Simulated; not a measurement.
# Layer-resolved density of states of Nb₂CS₂ MXene under honeycomb AlN

The density of states of Nb₂CS₂ MXene under honeycomb AlN, projected onto the atoms of each layer (PBE-D3(BJ), 18 × 18 k-points in the plane). Symbols along the top name the layers, the dashed line is the Fermi level. The brightest or darkest 1 % of values share one colour.

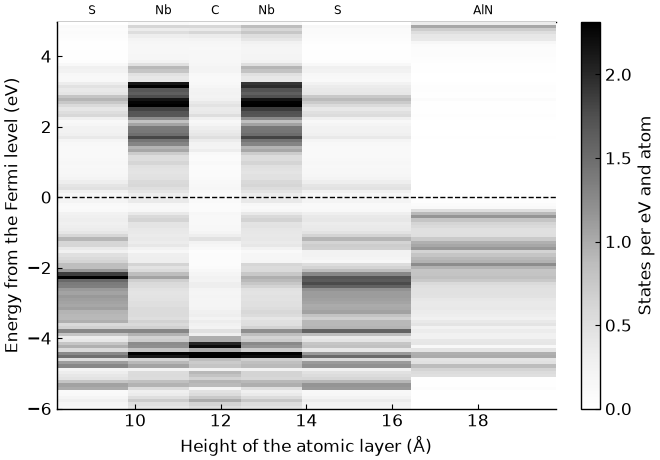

Within 1 eV of the Fermi level the Nb layers at 10.7 and 13.1 Å have the most states, 0.43 per eV and atom, and the C layer at 11.9 Å the fewest, 0.12. Both sheets share one cell in the plane, so at least one of them is strained.

Values given without a source come from calculations.

The run (SCF, bands and DOS, PBE-D3(BJ), Nb2AlCS2N, 7 atoms, k-mesh 18×18×1, cutoff 420 eV) took 54 s on 4 threads of Arm Neoverse N1, shared host.
